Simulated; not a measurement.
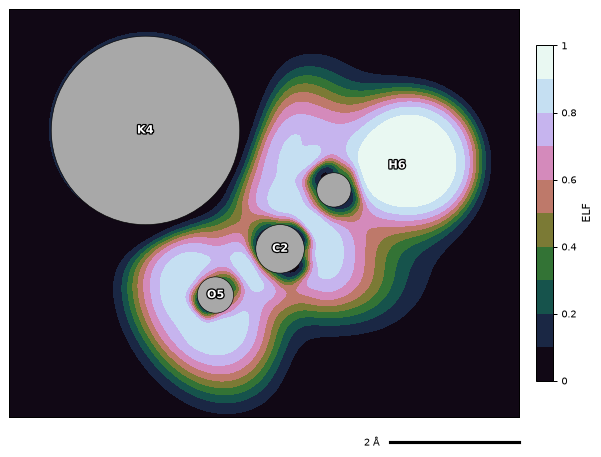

C₂HK₂O (doublet). Electron localisation function on the plane of atoms C2, O5 and K4. Grey discs cover the atomic cores.

Geometry: r2SCAN-D4/def2-SVP.

Level of theory: isolated molecule in a Gaussian basis; Kohn-Sham density functional theory, functional PBE0.

Input

```
crystal:
  periodic: [false, false, false]
  atoms:
    - {symbol: C, position_ang: [-2.868935, 1.234148, 0.460559]}
    - {symbol: C, position_ang: [-1.629357, 1.460592, 0.337370]}
    - {symbol: K, position_ang: [-1.206940, -1.104139, -0.645383]}
    - {symbol: K, position_ang: [-1.146412, 0.495377, 2.898108]}
    - {symbol: O, position_ang: [-0.402717, 1.348527, 0.367180]}
    - {symbol: H, position_ang: [-3.844502, 1.664123, 0.282924]}
basis:
  gaussian: {orbitals: def2-TZVPD}
total_charge: 0
magnetization: {spin_polarized: true, initial_magnetization: 1}
hamiltonian: {xc: pbe0}
output: {forces: true, orbitals: {seedname: orbitals}}
```

Run with:

```sh
dft run input.yaml --threads 2 --pin off --max-ram 4350MiB --events-out events.jsonl --progress --plain --runs-dir runs
```

What does the map show?

The plane passes through C, K, O and H nuclei. C–O (1.23 Å): the ELF peaks at about 0.85 between the atoms (a polar covalent bond). K–O (2.77 Å): the ELF is about 0.05 at the midpoint: an ionic contact with no shared pair. C–K (2.78 Å): the ELF is about 0.05 at the midpoint.

The run behind this (6 atoms in its input) took 21 s of wall time on 2 threads of Arm Neoverse V1. The host was shared, so the time is rough. The program was a development build.
